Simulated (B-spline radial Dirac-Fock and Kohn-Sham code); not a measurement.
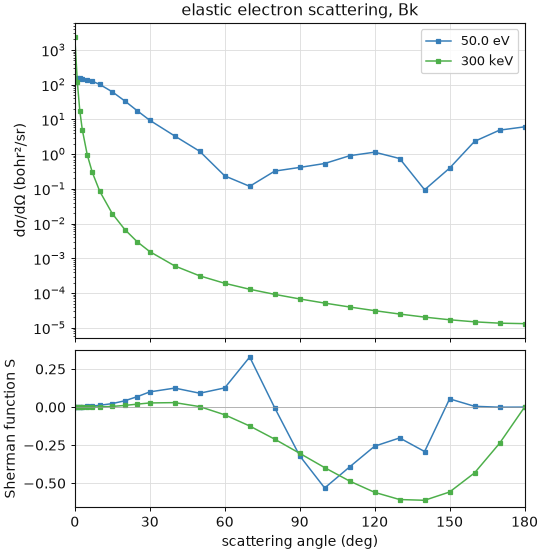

Differential cross section for elastic electron scattering and the Sherman function against angle at 50.0 eV and 300 keV, computed at the marked angles. System: atomic Bk. Computed with a radial B-spline solver: Dirac partial waves in the static Dirac–Fock field with Furness–McCarthy exchange, no polarisation or absorption.

Q: How polarised can the scattered electrons become at 50.0 eV?

A: The Sherman function reaches −0.53 near 100° on this grid. Near a deep minimum it can peak far higher between the marked angles.
